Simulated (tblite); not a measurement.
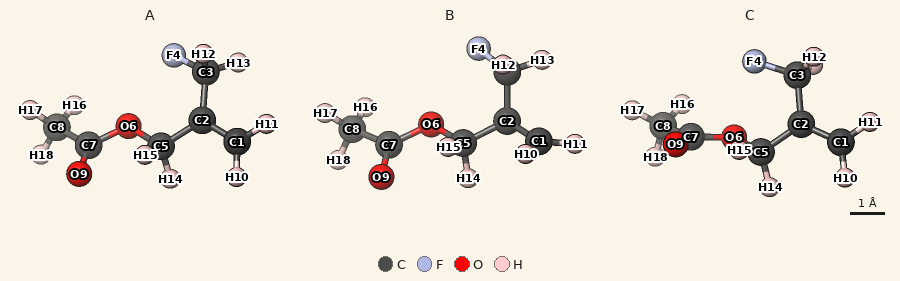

3 geometries from one relaxation of C₆H₉FO₂ (charge +1, multiplicity 2), in shuffled order. Style: ball-and-stick. Shown at a tilt.

Theory: GFN2-xTB geometry optimisation, gas phase in tblite. 

Put them in the order of the run, from the start to the converged end.

Answer. B, A, C. They are steps 0, 33, 117, at +54.5 kcal/mol, +3.52 kcal/mol relative to the last. The largest move after the best rigid fit is that of H10, 1.36 Å. By element the largest moves are H 1.36 Å, O 1.12 Å, F 1.11 Å, C 0.45 Å. Near-neighbour distances that change, for instance: C1–C2 1.467 → 1.355 Å, O6–C7 1.407 → 1.322 Å, C7–O9 1.255 → 1.206 Å, C3–H13 1.141 → 1.103 Å. Among the angles between lasting bonds that change: C1–C2–C3 109.1° → 120.2°, C1–C2–C5 112.0° → 121.2°, O6–C7–C8 121.1° → 113.8°. Groups turn about C7–C8 by about 45°, C5–O6 by about 35°. After 117 geometry steps the energy has fallen by 54.5 kcal/mol.

Run time: the GFN2-xTB geometry optimisation behind this (18 atoms in its input) took 0.72 s of wall time on one thread of Arm Neoverse V2, with a peak memory of 0.18 GiB. The host was shared with other jobs.
